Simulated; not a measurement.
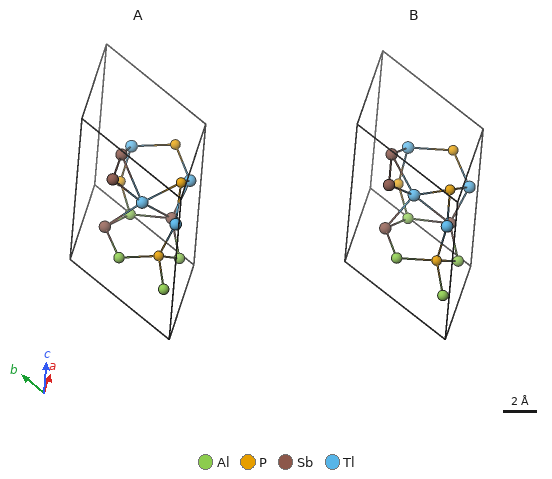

Two geometries of solid AlTlSbP (a generated structure, set up in P1) (coarse preliminary run), drawn at one scale. One is the start of a relaxation, the other its converged end. A ball-and-stick model of the cell of the calculation, reduced to other axes (origin shifted), seen from a free direction. Lengths and directions refer to the drawn axes.

Level of theory: DFT PBE, scalar-relativistic, plane waves, PAW. Set-up: plane-wave cutoff 420 eV; k-point mesh 3 × 3 × 3; occupations gaussian; smearing width 0.1 eV; no spin polarisation; cell and atoms relaxed; force threshold 0.04 eV/Å; at most 25 steps.

Which of the two is the end point?

Structure A is the relaxed one. Case: elements placed on the zinc blende lattice at random, relaxed further on a centred mesh. A Tl atom moves most relative to the cell: 0.82 Å along [−1 −2 −1]. Largest moves by element: Tl 0.82 Å, P 0.65 Å, Sb 0.47 Å, Al 0.38 Å. The volume changes by +0.6 %, with a 8.467 → 8.459 Å (−0.1 %), b 8.538 → 8.548 Å (+0.1 %), c 8.560 → 8.781 Å (+2.6 %), α 62.3° → 61.1°, β 61.3° → 60.9°, γ 60.9° → 59.9°. Among the contacts that change: P–Sb 3.642 → 2.641 Å, P–Tl 2.626 → 3.015 Å, Sb–Tl 2.898 → 3.240 Å, Sb–Tl 2.891 → 3.170 Å. Bond angles that change, for instance: P–Tl–Sb 142.2° → 173.6°, P–Al–Sb 89.3° → 61.8°, Tl–Sb–Tl 117.1° → 92.8°. The space group stays P1 (No. 1). Over 8 accepted moves (11 points after the start) the energy falls by 0.340 eV per cell of the calculation. Largest force component: 0.37 eV/Å at the start, 0.032 eV/Å at the end. Pressure: 0.09 GPa at the start and 0.02 GPa at the end. The line search rejected the trial steps at points 7, 9 of the run. The SCF was repeated once at an unchanged geometry on a basis and grid sized afresh for the cell, which shifted the energy by 0.8 meV per cell of the calculation at most.

Time and hardware: the PBE cell relaxation behind this (16 atoms in its input) took 2.1 min of wall time on 4 threads of Intel Xeon 6975P-C (Granite Rapids), with a peak memory of 1.5 GiB. The command was `dft run input.yaml --threads 4 --pin off --max-ram 9216MiB --backend cpu --events-out ev --progress --plain --runs-dir out`. The host was shared, and the program was a development build.
